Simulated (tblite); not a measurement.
# Geometry relaxation, with input and output: C₁₀H₁₀O₂S₂ (part 1 of 2)

C₁₀H₁₀O₂S₂, SMILES COc1csc(-c2cc(OC)cs2)c1, computed with GFN2-xTB geometry optimisation, gas phase (tblite 0.8.0).

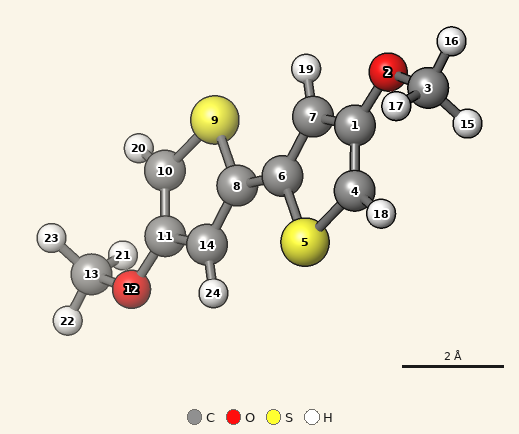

The input geometry (ball-and-stick view, seen at a tilt; atoms are numbered from 1 in the order of the input).

**Input file**
```
{"job": {"xc": "GFN2-xTB", "basis": "xTB", "kind": "relax"}, "charge": 0, "multiplicity": 1}
C      2.983400     0.193300    -0.579200
O      3.968600     0.641400    -1.395900
C      5.300100     0.286800    -0.976500
C      3.100700    -0.533000     0.568000
S      1.583100    -0.885400     1.293400
C      0.718400    -0.047600     0.049400
C      1.610600     0.479800    -0.878800
C     -0.718200     0.051200     0.065500
S     -1.580200     0.880100    -1.171600
C     -3.106600     0.538900    -0.458800
C     -2.978800    -0.198300     0.689900
O     -3.978200    -0.640400     1.501200
C     -5.297000    -0.289500     1.103200
C     -1.606700    -0.477800     0.985600
H      5.425700    -0.787400    -0.965300
H      5.985000     0.706900    -1.702100
H      5.534500     0.732500    -0.002700
H      3.994900    -0.911100     1.058400
H      1.306000     1.048900    -1.738900
H     -3.992000     0.906800    -0.939000
H     -5.537700    -0.723100     0.123600
H     -5.989700    -0.703500     1.829100
H     -5.423700     0.803500     1.093300
H     -1.314000    -1.053200     1.857400
```

The first line tells a small driver script what to run in tblite; the rest is the geometry in Å.

Machine: 1 CPU thread, shared host.

Command:
```bash
OMP_NUM_THREADS=1 python <driver script> task.json out
```

**Output**
```
step      E/eV     max force
  0   -1118.61967    0.981
  1   -1118.66799    0.458
  2   -1118.67788    0.265
  3   -1118.68476    0.223
  4   -1118.69588    0.219
  5   -1118.70231    0.199
  6   -1118.70810    0.161
  7   -1118.71182    0.125
  8   -1118.71507    0.141
  9   -1118.71779    0.152
 10   -1118.71997    0.093
 11   -1118.72134    0.076
 12   -1118.72232    0.067
 13   -1118.72334    0.101
 14   -1118.72438    0.096
 15   -1118.72505    0.047
 16   -1118.72533    0.030
 17   -1118.72533    0.030
 18   -1118.72541    0.023
 19   -1118.72555    0.015
 20   -1118.72557    0.012
 21   -1118.72562    0.015
 22   -1118.72565    0.017
 23   -1118.72571    0.017
 24   -1118.72575    0.014
 25   -1118.72579    0.014
 26   -1118.72583    0.014
 27   -1118.72587    0.018
 28   -1118.72590    0.011
 29   -1118.72592    0.010
 30   -1118.72594    0.010
 31   -1118.72596    0.009
 32   -1118.72597    0.008
 33   -1118.72598    0.008
 34   -1118.72599    0.006
 35   -1118.72599    0.005
 36   -1118.72600    0.004
 37   -1118.72600    0.003
```

**Trajectory as extended XYZ (Å, eV, eV/Å), 12 frames, from step=0 to step=37**
```
24
Properties=species:S:1:pos:R:3:forces:R:3 step=0 energy=-1118.61967
C     2.9834    0.1933   -0.5792   -0.8310   0.1790  -0.1480
O     3.9686    0.6414   -1.3959    0.7980  -0.3250   0.4470
C     5.3001    0.2868   -0.9765   -0.6430   0.6170  -0.2200
C     3.1007   -0.5330    0.5680    0.5730  -0.2740   0.3220
S     1.5831   -0.8854    1.2934   -0.0880  -0.1110   0.1640
C     0.7184   -0.0476    0.0494    0.4120   0.5000  -0.7360
C     1.6106    0.4798   -0.8788   -0.2160  -0.3660   0.5870
C    -0.7182    0.0512    0.0655   -0.1440  -0.5240   0.7000
S    -1.5802    0.8801   -1.1716   -0.0420   0.3340  -0.4700
C    -3.1066    0.5389   -0.4588   -0.0130  -0.1390   0.2060
C    -2.9788   -0.1983    0.6899    0.4580   0.0700  -0.1230
O    -3.9782   -0.6404    1.5012   -0.2210   0.1350  -0.1900
C    -5.2970   -0.2895    1.1032    0.2610   0.0360  -0.0220
C    -1.6067   -0.4778    0.9856    0.0090   0.0200  -0.0150
H     5.4257   -0.7874   -0.9653   -0.0260  -0.3090   0.1540
H     5.9850    0.7069   -1.7021   -0.0310   0.1360  -0.2700
H     5.5345    0.7325   -0.0027   -0.1360  -0.1840  -0.0110
H     3.9949   -0.9111    1.0584   -0.4320   0.2010  -0.2490
H     1.3060    1.0489   -1.7389    0.0100  -0.0400   0.0410
H    -3.9920    0.9068   -0.9390    0.0660  -0.0230   0.0180
H    -5.5377   -0.7231    0.1236    0.0810   0.1910   0.0400
H    -5.9897   -0.7035    1.8291    0.1320  -0.1220   0.2100
H    -5.4237    0.8035    1.0933    0.0510  -0.1980  -0.1460
H    -1.3140   -1.0532    1.8574   -0.0280   0.1970  -0.2890
24
Properties=species:S:1:pos:R:3:forces:R:3 step=3 energy=-1118.68476
C     2.9701    0.1933   -0.5755   -0.1090   0.0230   0.0000
O     3.9784    0.6324   -1.3803   -0.1320   0.0170   0.0200
C     5.2873    0.2967   -0.9816    0.0530  -0.0400   0.0110
C     3.1040   -0.5360    0.5702   -0.0620  -0.0760   0.1030
S     1.5816   -0.8879    1.2963   -0.0780  -0.0070   0.0050
C     0.7191   -0.0390    0.0403    0.0660  -0.0010   0.0250
C     1.6052    0.4774   -0.8747   -0.0030  -0.0930   0.1590
C    -0.7177    0.0392    0.0777   -0.0740   0.0380  -0.1120
S    -1.5800    0.8886   -1.1823    0.0810  -0.0160   0.0480
C    -3.1035    0.5372   -0.4570    0.0860   0.0200  -0.0410
C    -2.9698   -0.1965    0.6879    0.0510   0.0560  -0.0770
O    -3.9780   -0.6350    1.4927    0.0740   0.0000  -0.0070
C    -5.2905   -0.2899    1.1034    0.0480  -0.0140   0.0010
C    -1.6059   -0.4788    0.9876    0.0040   0.0450  -0.0750
H     5.4238   -0.7906   -0.9577   -0.0160   0.0340   0.0800
H     5.9790    0.7134   -1.7137   -0.1930   0.0590  -0.0900
H     5.5283    0.7246   -0.0020   -0.0560  -0.0760   0.0190
H     3.9872   -0.9061    1.0525   -0.0320   0.0390  -0.0440
H     1.3072    1.0450   -1.7341   -0.0300   0.0370  -0.0730
H    -3.9887    0.9048   -0.9368    0.0320  -0.0260   0.0280
H    -5.5341   -0.7141    0.1239    0.0300   0.0800  -0.0400
H    -5.9792   -0.7083    1.8372    0.1960  -0.0600   0.0890
H    -5.4216    0.7970    1.0859    0.0170  -0.0080  -0.0840
H    -1.3140   -1.0473    1.8492    0.0460  -0.0290   0.0550
24
Properties=species:S:1:pos:R:3:forces:R:3 step=6 energy=-1118.70810
C     2.9557    0.1900   -0.5630   -0.0140  -0.0070  -0.0050
O     3.9613    0.6280   -1.3648   -0.0140   0.0300  -0.0870
C     5.2794    0.2963   -0.9831   -0.1460   0.0140   0.0400
C     3.0870   -0.5437    0.5790    0.0200  -0.0120   0.0410
S     1.5669   -0.8927    1.3022   -0.0820  -0.0450   0.0780
C     0.7149   -0.0387    0.0471   -0.0120  -0.0480  -0.0050
C     1.5972    0.4750   -0.8676   -0.0060   0.0210  -0.0060
C    -0.7186    0.0367    0.0684    0.0510   0.0460   0.0200
S    -1.5661    0.8946   -1.1863    0.0380   0.0170  -0.0560
C    -3.0876    0.5416   -0.4657   -0.0260   0.0330  -0.0270
C    -2.9584   -0.1892    0.6787    0.0390  -0.0220   0.0020
O    -3.9616   -0.6294    1.4823    0.0370  -0.0150   0.0190
C    -5.2766   -0.2924    1.1035    0.0600   0.0320  -0.0370
C    -1.6011   -0.4767    0.9833    0.0550  -0.0080  -0.0150
H     5.4199   -0.7877   -0.9400    0.0040  -0.0440  -0.0960
H     5.9401    0.7283   -1.7374   -0.1290  -0.0420   0.0870
H     5.5153    0.7078    0.0026    0.0460   0.0960  -0.0020
H     3.9816   -0.8991    1.0449   -0.0010  -0.0460   0.0710
H     1.3055    1.0419   -1.7329   -0.0280  -0.0090   0.0160
H    -3.9809    0.8997   -0.9318   -0.0080   0.0440  -0.0710
H    -5.5262   -0.6957    0.1176    0.0030  -0.1120   0.0010
H    -5.9357   -0.7220    1.8576    0.0790   0.0030  -0.0380
H    -5.4167    0.7918    1.0676    0.0160   0.0620   0.0860
H    -1.3072   -1.0445    1.8473    0.0180   0.0100  -0.0150
24
Properties=species:S:1:pos:R:3:forces:R:3 step=10 energy=-1118.71997
C     2.9462    0.1853   -0.5548   -0.0110  -0.0140   0.0190
O     3.9440    0.6259   -1.3630   -0.0290  -0.0440   0.0770
C     5.2562    0.2955   -0.9773    0.0540   0.0010  -0.0250
C     3.0786   -0.5482    0.5891    0.0050  -0.0120   0.0290
S     1.5537   -0.8998    1.3124    0.0600   0.0190  -0.0460
C     0.7135   -0.0456    0.0495    0.0000   0.0110   0.0170
C     1.5921    0.4743   -0.8623   -0.0050  -0.0360   0.0170
C    -0.7133    0.0437    0.0655   -0.0280   0.0010  -0.0220
S    -1.5562    0.8993   -1.1953   -0.0140  -0.0090   0.0190
C    -3.0808    0.5479   -0.4731    0.0100   0.0200  -0.0430
C    -2.9466   -0.1862    0.6698   -0.0180   0.0150  -0.0150
O    -3.9456   -0.6265    1.4763    0.0220   0.0200  -0.0320
C    -5.2597   -0.2893    1.0985    0.0040  -0.0220   0.0280
C    -1.5921   -0.4754    0.9775   -0.0220   0.0300  -0.0220
H     5.4142   -0.7890   -0.9485   -0.0710   0.0280  -0.0150
H     5.9015    0.7301   -1.7363    0.0540   0.0280  -0.0350
H     5.5127    0.7160    0.0018   -0.0610   0.0120  -0.0310
H     3.9752   -0.9042    1.0549   -0.0600  -0.0220   0.0390
H     1.2987    1.0387   -1.7286   -0.0160  -0.0070   0.0250
H    -3.9754    0.9051   -0.9422    0.0580   0.0120  -0.0190
H    -5.5189   -0.7053    0.1180    0.0430  -0.0070   0.0400
H    -5.9013   -0.7276    1.8602   -0.0380   0.0060  -0.0030
H    -5.4090    0.7965    1.0741    0.0440  -0.0400   0.0210
H    -1.2996   -1.0412    1.8430    0.0160   0.0070  -0.0210
24
Properties=species:S:1:pos:R:3:forces:R:3 step=13 energy=-1118.72334
C     2.9425    0.1812   -0.5489    0.0230   0.0030  -0.0130
O     3.9368    0.6217   -1.3563    0.0260   0.0570  -0.0780
C     5.2527    0.2965   -0.9788   -0.0060   0.0270  -0.0330
C     3.0764   -0.5502    0.5945    0.0010  -0.0190   0.0230
S     1.5539   -0.9011    1.3127   -0.0790  -0.0280   0.0560
C     0.7122   -0.0468    0.0522   -0.0080  -0.0010   0.0170
C     1.5901    0.4704   -0.8596    0.0060  -0.0110   0.0100
C    -0.7134    0.0458    0.0629    0.0090  -0.0020  -0.0190
S    -1.5536    0.9009   -1.1981    0.0460   0.0180  -0.0280
C    -3.0771    0.5511   -0.4788    0.0050  -0.0020  -0.0070
C    -2.9444   -0.1828    0.6640   -0.0090   0.0140  -0.0040
O    -3.9383   -0.6242    1.4722   -0.0030  -0.0340   0.0530
C    -5.2534   -0.2909    1.1003   -0.0020  -0.0190   0.0260
C    -1.5917   -0.4720    0.9741   -0.0040   0.0060  -0.0020
H     5.4041   -0.7871   -0.9537   -0.0060  -0.0120   0.0150
H     5.8956    0.7337   -1.7395    0.0230   0.0110  -0.0210
H     5.5052    0.7210   -0.0018   -0.0140  -0.0110   0.0080
H     3.9673   -0.9097    1.0646    0.0120  -0.0240   0.0400
H     1.2946    1.0364   -1.7235    0.0010  -0.0020   0.0050
H    -3.9680    0.9096   -0.9498   -0.0090   0.0270  -0.0380
H    -5.5113   -0.7103    0.1226    0.0130   0.0080  -0.0140
H    -5.8955   -0.7287    1.8608   -0.0330  -0.0120   0.0310
H    -5.4009    0.7938    1.0795    0.0140   0.0000  -0.0110
H    -1.2955   -1.0386    1.8378   -0.0060   0.0080  -0.0150
24
Properties=species:S:1:pos:R:3:forces:R:3 step=16 energy=-1118.72533
C     2.9430    0.1784   -0.5458    0.0130  -0.0060   0.0080
O     3.9335    0.6240   -1.3583   -0.0120   0.0080  -0.0050
C     5.2505    0.2995   -0.9836   -0.0240   0.0050  -0.0060
C     3.0744   -0.5533    0.6000   -0.0090   0.0010  -0.0150
S     1.5478   -0.9041    1.3174    0.0070   0.0030   0.0040
C     0.7112   -0.0478    0.0557    0.0120  -0.0090  -0.0080
C     1.5899    0.4665   -0.8563    0.0190   0.0100   0.0050
C    -0.7132    0.0470    0.0594    0.0080  -0.0010   0.0100
S    -1.5483    0.9035   -1.2023   -0.0160   0.0020  -0.0050
C    -3.0746    0.5536   -0.4842   -0.0140   0.0020   0.0030
C    -2.9444   -0.1794    0.6604   -0.0020  -0.0060   0.0120
O    -3.9335   -0.6256    1.4740   -0.0020   0.0010  -0.0030
C    -5.2498   -0.2943    1.1046   -0.0050  -0.0030   0.0040
C    -1.5920   -0.4686    0.9707    0.0050   0.0000  -0.0120
H     5.3964   -0.7858   -0.9558    0.0210   0.0220   0.0010
H     5.8952    0.7371   -1.7439   -0.0050  -0.0120   0.0080
H     5.4983    0.7230   -0.0043    0.0110  -0.0130  -0.0120
H     3.9623   -0.9161    1.0757   -0.0090  -0.0020   0.0080
H     1.2922    1.0343   -1.7190    0.0180  -0.0140   0.0120
H    -3.9630    0.9155   -0.9590    0.0030   0.0100  -0.0160
H    -5.5044   -0.7125    0.1251   -0.0030   0.0080   0.0030
H    -5.8957   -0.7305    1.8642    0.0060  -0.0050   0.0090
H    -5.3938    0.7911    1.0820   -0.0060  -0.0070  -0.0060
H    -1.2935   -1.0360    1.8328   -0.0170   0.0050  -0.0010
```

Time and hardware: the GFN2-xTB geometry optimisation behind this (24 atoms in its input) took 0.45 s of wall time on one thread of Arm Neoverse V2. The machine was shared, so the time is rough.
